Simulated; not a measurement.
## GaNH₆O: geometry relaxation (part 1 of 2)

The run: geometry relaxation of GaNH₆O. Method and program: RHF/def2-SVP.

The input holds or restrains some coordinates. It belongs to a series of runs on one base structure; here: pulled along the bonds that form and break, towards end B.

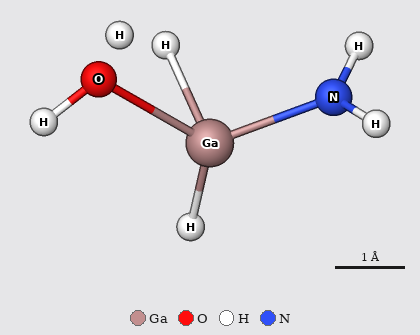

Fig. 1: The input geometry (ball-and-stick view, seen on its broad side). Sticks mark near contacts.

**Input file**
```yaml
crystal:
  periodic: [false, false, false]
  atoms:
    - { symbol: Ga, position_ang: [0.0, 0.0, 0.0] }
    - { symbol: O, position_ang: [0.0, 0.0, 2.14] }
    - { symbol: H, position_ang: [-0.9095, -0.2814, 2.4771] }
    - { symbol: "N", position_ang: [1.6714, 0.0, -0.965] }
    - { symbol: H, position_ang: [2.138, -0.9179, -1.2168] }
    - { symbol: H, position_ang: [2.1227, 0.9179, -1.2432] }
    - { symbol: H, position_ang: [-1.3596, 0.0, -0.785] }
    - { symbol: H, position_ang: [0.0838, 1.7726, 0.5897] }
    - { symbol: H, position_ang: [0.0648, 1.3714, 1.5381] }
basis:
  gaussian: { orbitals: def2-SVP }
hamiltonian:
  xc: hf
relax:
  f_tol: 0.15
  max_steps: 25
  restrain:
    - { distance: [0, 7], at: 1.57, k: 30.0 }
    - { distance: [8, 1], at: 1.01, k: 30.0 }
    - { distance: [0, 1], at: 2.99, k: 30.0 }
    - { distance: [8, 7], at: 1.86, k: 30.0 }
output:
  orbitals: {}
```

Machine: 2 threads of Arm Neoverse V2, 24 GiB of memory available, shared host.

Run as:
```bash
dft run input.yaml --threads 2 --pin off --max-ram 3072MiB --backend cpu --events-out ev --progress --plain --runs-dir out
```

**Output**
```
The last accepted step is kept in [file] (removed where the run ends without a failure and the disk answers)
Engine: dft, aarch64-unknown-linux-gnu
Functional definition: HF
  exchange = exact_x
  correlation = 0
971 factors; integrals over basis functions are off by at most 3.3e-4 eV
mean field evaluation 1: about -55931.2652 eV, gradient 4.6e1 eV
mean field evaluation 2: about -55931.2993 eV, gradient 4.6e1 eV
mean field evaluation 4: about -55935.9191 eV, gradient 3.3e0 eV
mean field evaluation 8: about -55935.9640 eV, gradient 2.8e-1 eV
mean field -55935.96442123 eV, -2055.6087777216 hartree, gradient 1.8e-5 eV, S^2 0.000000; 0 other end points of the search recorded, 0 dependent functions left out
the calculation of the forces begins
reference -55935.96442123 eV, -2055.6087777216 hartree; 26, 26 occupied and 64, 64 virtual orbitals, 971 factors
relax step   1: F+E_penalty+E_count = -55935.96442123 eV  Δ(F+E_penalty+E_count) = +0.000e0 eV  max|allowed force component| = 2.802e0 eV/Å  E_restraint = 26.11022996 eV  max|allowed force component, restraints' pulls added| = 2.652e1 eV/Å  Δτ_max = 0.0000 Å  (37 SCF iters, accepted)
  distance Ga 0 - H 7 = 1.8700 Å
  distance H 8 - O 1 = 1.4991 Å
  distance Ga 0 - O 1 = 2.1400 Å
  distance H 8 - H 7 = 1.0299 Å
these checks for a lower state are left out or cut short: starts, cluster_reference, orbital_swaps, neighbouring_geometries, increment
971 factors; integrals over basis functions are off by at most 4.0e-4 eV
mean field evaluation 16: about -55935.9121 eV, gradient 1.1e-2 eV
mean field -55935.91213631 eV, -2055.6068562863 hartree, gradient 7.1e-5 eV, S^2 0.000000; 0 other end points of the search recorded, 0 dependent functions left out
the calculation of the forces begins
reference -55935.91213631 eV, -2055.6068562863 hartree; 26, 26 occupied and 64, 64 virtual orbitals, 971 factors
relax step   2: F+E_penalty+E_count = -55935.91213631 eV  Δ(F+E_penalty+E_count) = +5.228e-2 eV  max|allowed force component| = 3.687e0 eV/Å  E_restraint = 11.73318176 eV  max|allowed force component, restraints' pulls added| = 1.928e1 eV/Å  Δτ_max = 0.1950 Å  (34 SCF iters, accepted)
  distance Ga 0 - H 7 = 1.7882 Å
  distance H 8 - O 1 = 1.3080 Å
  distance Ga 0 - O 1 = 2.3787 Å
  distance H 8 - H 7 = 1.3383 Å
these checks for a lower state are left out or cut short: starts, cluster_reference, orbital_swaps, neighbouring_geometries, increment
971 factors; integrals over basis functions are off by at most 8.2e-4 eV
mean field -55937.05608820 eV, -2055.6488957429 hartree, gradient 2.2e-5 eV, S^2 0.000000; 0 other end points of the search recorded, 0 dependent functions left out
the calculation of the forces begins
reference -55937.05608820 eV, -2055.6488957429 hartree; 26, 26 occupied and 64, 64 virtual orbitals, 971 factors
relax step   3: F+E_penalty+E_count = -55937.05608820 eV  Δ(F+E_penalty+E_count) = -1.144e0 eV  max|allowed force component| = 4.194e0 eV/Å  E_restraint = 3.69688699 eV  max|allowed force component, restraints' pulls added| = 1.056e1 eV/Å  Δτ_max = 0.1949 Å  (32 SCF iters, accepted)
  distance Ga 0 - H 7 = 1.7026 Å
  distance H 8 - O 1 = 1.1025 Å
  distance Ga 0 - O 1 = 2.5908 Å
  distance H 8 - H 7 = 1.6132 Å
these checks for a lower state are left out or cut short: starts, cluster_reference, orbital_swaps, neighbouring_geometries, increment
971 factors; integrals over basis functions are off by at most 9.9e-4 eV
mean field evaluation 32: about -55937.9462 eV, gradient 8.2e-6 eV
mean field -55937.94620985 eV, -2055.6816071102 hartree, gradient 1.2e-5 eV, S^2 0.000000; 0 other end points of the search recorded, 0 dependent functions left out
the calculation of the forces begins
reference -55937.94620985 eV, -2055.6816071102 hartree; 26, 26 occupied and 64, 64 virtual orbitals, 971 factors
relax step   4: F+E_penalty+E_count = -55937.94620985 eV  Δ(F+E_penalty+E_count) = -8.901e-1 eV  max|allowed force component| = 1.558e0 eV/Å  E_restraint = 0.37752552 eV  max|allowed force component, restraints' pulls added| = 4.954e0 eV/Å  Δτ_max = 0.1945 Å  (31 SCF iters, accepted)
  distance Ga 0 - H 7 = 1.5983 Å
  distance H 8 - O 1 = 0.9535 Å
  distance Ga 0 - O 1 = 2.8467 Å
  distance H 8 - H 7 = 1.8350 Å
these checks for a lower state are left out or cut short: starts, cluster_reference, orbital_swaps, neighbouring_geometries, increment
971 factors; integrals over basis functions are off by at most 1.0e-3 eV
mean field -55938.27014577 eV, -2055.6935115358 hartree, gradient 1.4e-5 eV, S^2 0.000000; 0 other end points of the search recorded, 0 dependent functions left out
the calculation of the forces begins
reference -55938.27014577 eV, -2055.6935115358 hartree; 26, 26 occupied and 64, 64 virtual orbitals, 971 factors
relax step   5: F+E_penalty+E_count = -55938.27014577 eV  Δ(F+E_penalty+E_count) = -3.239e-1 eV  max|allowed force component| = 1.001e0 eV/Å  E_restraint = 0.03632292 eV  max|allowed force component, restraints' pulls added| = 8.980e-1 eV/Å  Δτ_max = 0.1945 Å  (31 SCF iters, accepted)
  distance Ga 0 - H 7 = 1.5857 Å
  distance H 8 - O 1 = 0.9673 Å
  distance Ga 0 - O 1 = 2.9747 Å
  distance H 8 - H 7 = 1.8708 Å
these checks for a lower state are left out or cut short: starts, cluster_reference, orbital_swaps, neighbouring_geometries, increment
971 factors; integrals over basis functions are off by at most 1.0e-3 eV
mean field -55938.41713433 eV, -2055.6989132657 hartree, gradient 2.7e-5 eV, S^2 0.000000; 0 other end points of the search recorded, 0 dependent functions left out
the calculation of the forces begins
reference -55938.41713433 eV, -2055.6989132657 hartree; 26, 26 occupied and 64, 64 virtual orbitals, 971 factors
relax step   6: F+E_penalty+E_count = -55938.41713433 eV  Δ(F+E_penalty+E_count) = -1.470e-1 eV  max|allowed force component| = 2.017e0 eV/Å  E_restraint = 0.02793980 eV  max|allowed force component, restraints' pulls added| = 2.017e0 eV/Å  Δτ_max = 0.1945 Å  (30 SCF iters, accepted)
  distance Ga 0 - H 7 = 1.5763 Å
  distance H 8 - O 1 = 0.9720 Å
  distance Ga 0 - O 1 = 2.9841 Å
  distance H 8 - H 7 = 1.8786 Å
these checks for a lower state are left out or cut short: starts, cluster_reference, orbital_swaps, neighbouring_geometries, increment
971 factors; integrals over basis functions are off by at most 1.0e-3 eV
mean field -55938.54732564 eV, -2055.7036977082 hartree, gradient 1.7e-5 eV, S^2 0.000000; 0 other end points of the search recorded, 0 dependent functions left out
the calculation of the forces begins
reference -55938.54732564 eV, -2055.7036977082 hartree; 26, 26 occupied and 64, 64 virtual orbitals, 971 factors
relax step   7: F+E_penalty+E_count = -55938.54732564 eV  Δ(F+E_penalty+E_count) = -1.302e-1 eV  max|allowed force component| = 1.210e0 eV/Å  E_restraint = 0.02730812 eV  max|allowed force component, restraints' pulls added| = 7.197e-1 eV/Å  Δτ_max = 0.1999 Å  (31 SCF iters, accepted)
  distance Ga 0 - H 7 = 1.5759 Å
  distance H 8 - O 1 = 0.9709 Å
  distance Ga 0 - O 1 = 2.9824 Å
  distance H 8 - H 7 = 1.8741 Å
these checks for a lower state are left out or cut short: starts, cluster_reference, orbital_swaps, neighbouring_geometries, increment
971 factors; integrals over basis functions are off by at most 9.4e-4 eV
mean field -55938.57090703 eV, -2055.7045643080 hartree, gradient 1.4e-5 eV, S^2 0.000000; 0 other end points of the search recorded, 0 dependent functions left out
the calculation of the forces begins
reference -55938.57090703 eV, -2055.7045643080 hartree; 26, 26 occupied and 64, 64 virtual orbitals, 971 factors
relax step   8: F+E_penalty+E_count = -55938.57090703 eV  Δ(F+E_penalty+E_count) = -2.358e-2 eV  max|allowed force component| = 1.195e0 eV/Å  E_restraint = 0.02467144 eV  max|allowed force component, restraints' pulls added| = 2.162e-1 eV/Å  Δτ_max = 0.1510 Å  (29 SCF iters, accepted)
  distance Ga 0 - H 7 = 1.5716 Å
  distance H 8 - O 1 = 0.9716 Å
  distance Ga 0 - O 1 = 2.9839 Å
  distance H 8 - H 7 = 1.8712 Å
these checks for a lower state are left out or cut short: starts, cluster_reference, orbital_swaps, neighbouring_geometries, increment
971 factors; integrals over basis functions are off by at most 9.6e-4 eV
mean field evaluation 64: about -55938.5833 eV, gradient 3.8e-1 eV
mean field -55938.58354041 eV, -2055.7050285765 hartree, gradient 1.7e-5 eV, S^2 0.000000; 0 other end points of the search recorded, 0 dependent functions left out
the calculation of the forces begins
reference -55938.58354041 eV, -2055.7050285765 hartree; 26, 26 occupied and 64, 64 virtual orbitals, 971 factors
relax step   9: F+E_penalty+E_count = -55938.58354041 eV  Δ(F+E_penalty+E_count) = -1.263e-2 eV  max|allowed force component| = 1.179e0 eV/Å  E_restraint = 0.02563497 eV  max|allowed force component, restraints' pulls added| = 6.514e-2 eV/Å  Δτ_max = 0.1234 Å  (31 SCF iters, accepted)
```

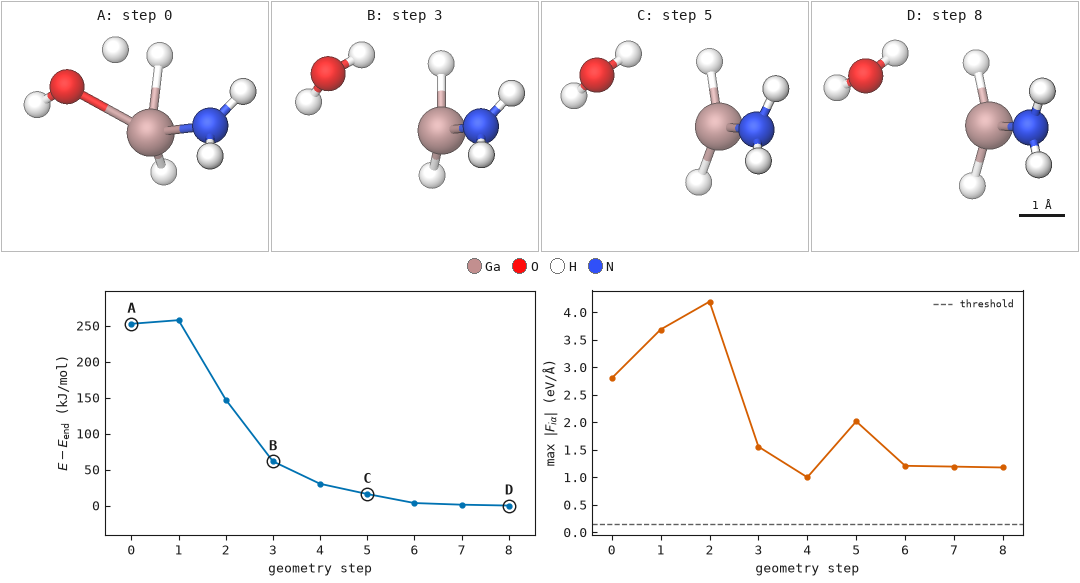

Fig. 2: Frames of the restrained relaxation (ball-and-stick view, seen at a tilt) above the curves, on which the letters mark them (the first geometry is step 0 here and step 1 in the log).

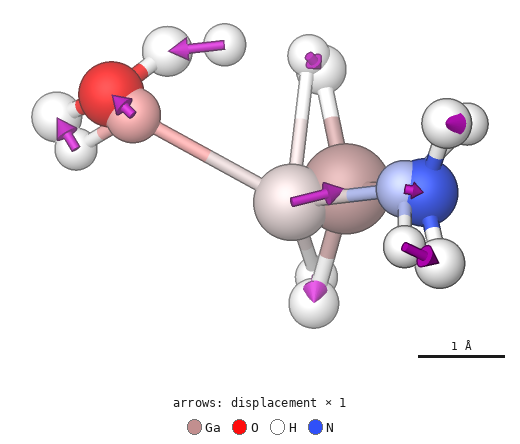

Fig. 3: Start (faint) and end (solid) with the displacements as pink arrows, at true length (ball-and-stick view, seen at a tilt). The two geometries are laid on each other by the best rigid fit. After 8 geometry steps the energy has fallen by 252.7 kJ/mol. Largest force component: 2.8 eV/Å at the start, 1.2 eV/Å at the end. Ga1 moves most after the best rigid fit: 0.69 Å. By element the largest moves are Ga 0.69 Å, H 0.68 Å, O 0.37 Å, N 0.23 Å. Among the contacts that change: Ga1–O2 2.140 → 2.985 Å, O2–H9 1.499 → 0.971 Å, Ga1–H8 1.870 → 1.574 Å, Ga1–N4 1.930 → 1.816 Å. New bonds form: O2–H9 (1.50 → 0.97 Å). Bonds break: Ga1–O2 (2.14 → 2.99 Å). Among the angles that change: N4–Ga1–H8 96.8° → 118.1°, H7–Ga1–H8 101.3° → 122.3°, H5–N4–H6 120.0° → 110.9°. (Atoms are counted from 1 in the order of the input.)

Run time: the run behind this (9 atoms in its input) took 8.3 s on 2 threads of Arm Neoverse V2. The machine was shared, and the program was a development build.
